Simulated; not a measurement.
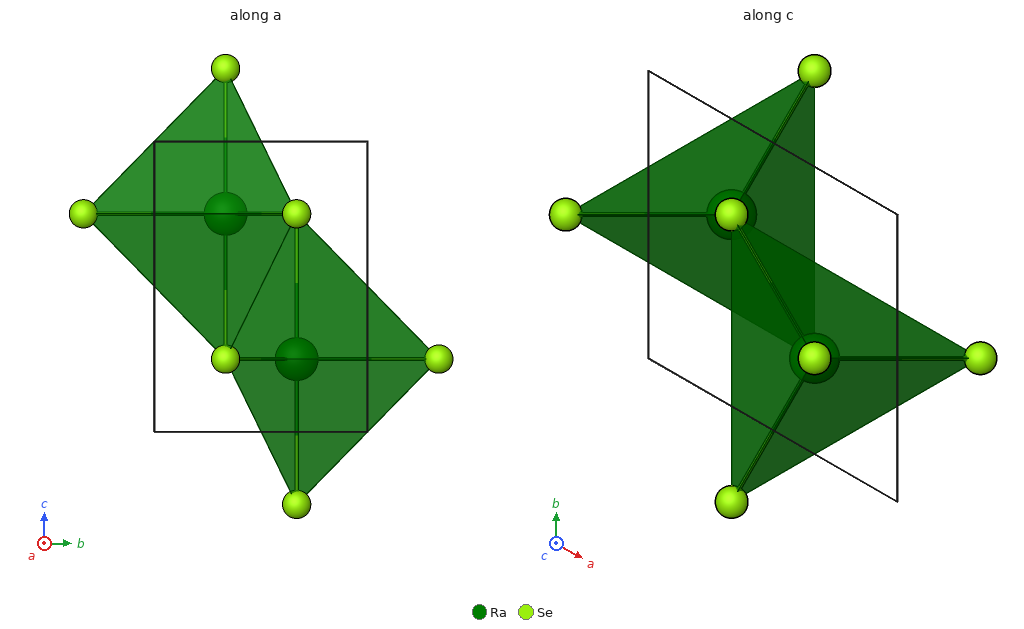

Crystal structure, polyhedral style, seen along the a axis and along the c axis. The frame is the conventional unit cell; atoms at its boundary are shown with their periodic copies. Some neighbours outside the box are added.

RaSe, space group P6_3/mmc (No. 194), a = 5.78 Å, b = 5.78 Å, c = 6.82 Å, α = 90.00°, β = 90.00°, γ = 120.00°.

Level of theory and settings: unnamed code, DFT PBE, scalar-relativistic, plane waves, PAW, cutoff 600 eV, k-points on a 6×6×4 grid, Gaussian smearing of 0.05 eV, no spin polarisation.

**What is the band gap, if any?**

A semiconductor at this level, with a gap of 2.04 eV on the k-mesh (the true edges may lie between mesh points, so the gap can be somewhat smaller).

The structure was taken from a structure type filled with these elements by a generator (whether the compound takes this form wasn't checked). It was relaxed at fixed volume with DFT PBE, scalar-relativistic, plane waves, PAW.

The PBE fixed-volume relaxation behind this (4 atoms in its input) took 68 s on 2 threads (processor not recorded). The program was a development build.
